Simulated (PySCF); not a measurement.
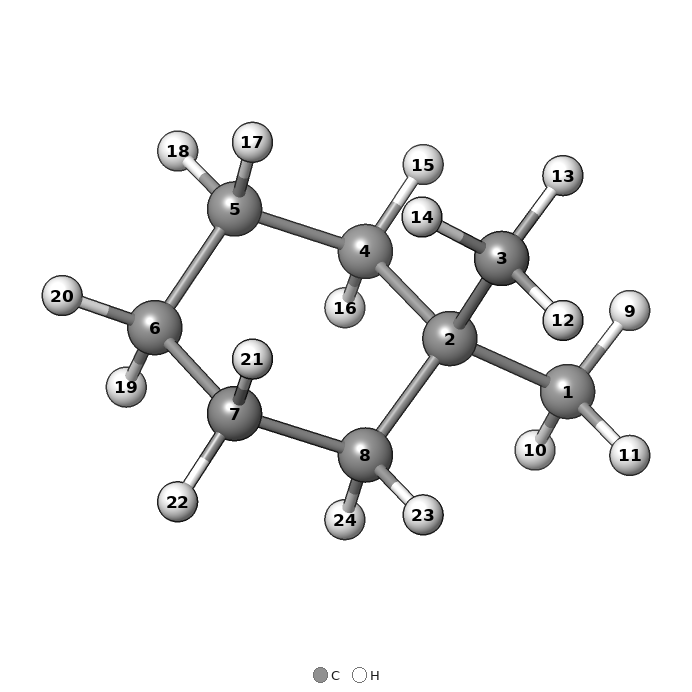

The geometry was computed by an optimisation with PBE0-D3(BJ)/def2-SVP. No frequency run is at hand to confirm it as a minimum.

Which atoms are bonded, and how long are the bonds? Leave out bonds to hydrogen.

```
 bond  length (Å)   order
C1–C2       1.528  single
C2–C3       1.531  single
C2–C4       1.540  single
C2–C8       1.540  single
C4–C5       1.525  single
C5–C6       1.525  single
C6–C7       1.525  single
C7–C8       1.525  single
```

Time and hardware: the PBE0-D3(BJ)/def2-SVP geometry optimisation behind this (24 atoms in its input) took 73 s (wall time) on one thread (processor not recorded).
